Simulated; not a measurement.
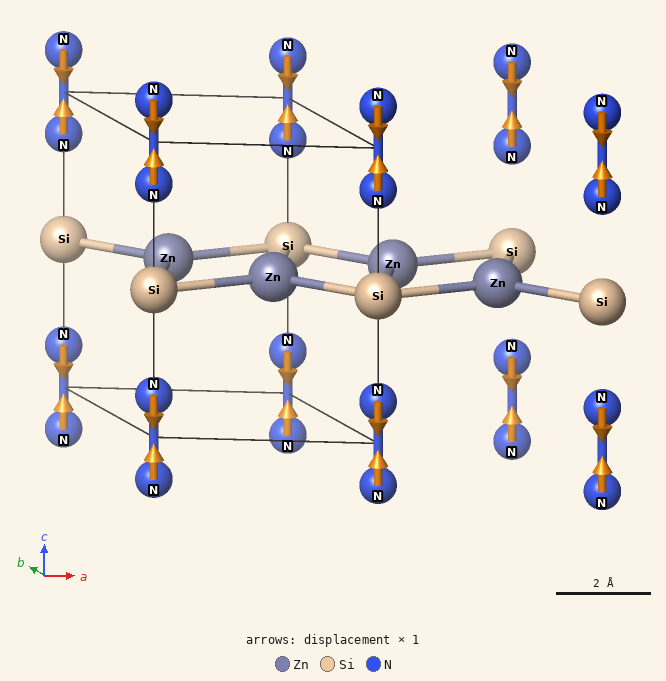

A relaxation of a crystal of Zn$_{2}$SiN$_{2}$ (a generated structure, set up in P6/mmm) (coarse preliminary run). The starting structure is drawn; orange arrows show the displacements (the part carried along by the change of the cell is left out), at their true length.

A ball-and-stick model of the cell of the calculation, repeated 2 × 1 × 1 with one cell outlined, seen slightly off an axis.

Method: DFT PBE, scalar-relativistic, plane waves, PAW. (plane-wave cutoff 420 eV; k-point mesh 6 × 6 × 4; occupations gaussian; smearing width 0.1 eV; collinear spin; cell and atoms relaxed; force threshold 0.04 eV/Å; at most 70 steps)

**Which element moves most?**

Nitrogen: up to 0.79 Å, against 0.00 Å for zinc.

**What did the optimiser do to the structure, and how much energy did it gain?**

The energy falls by 1514 meV per atom in 24 accepted moves (29 points after the start). Largest force component: 5 eV/Å at the start, 0.032 eV/Å at the end. Pressure: −11.67 GPa at the start and 0.09 GPa at the end. The line search rejected the trial steps at points 3, 7 of the run. At 3 points the geometry stayed and the basis and grid were re-selected for the new cell (energy shift of 21.1 meV per atom at most each time). The largest moves relative to the cell, 0.79 Å, are those of N atoms. Zn and Si stay in place. The drawn cell changes as follows: a = b 4.850 → 4.343 Å (−10.5 %), c 6.542 → 9.475 Å (+44.8 %); the volume changes by +16.1 %. Some distances before and after: N–Si 2.346 → 4.186 Å, N–N 1.850 → 1.102 Å, Si–Zn 2.800 → 2.507 Å. The space group stays P6/mmm (No. 191). The program noted that the starting moments weren't kept. The run may lie on a higher electronic state than the lowest, so the end point isn't shown to be the ground-state structure. The run took 6.1 min on 1 thread of Arm Neoverse V2, on a shared host, peak memory 0.49 GiB.
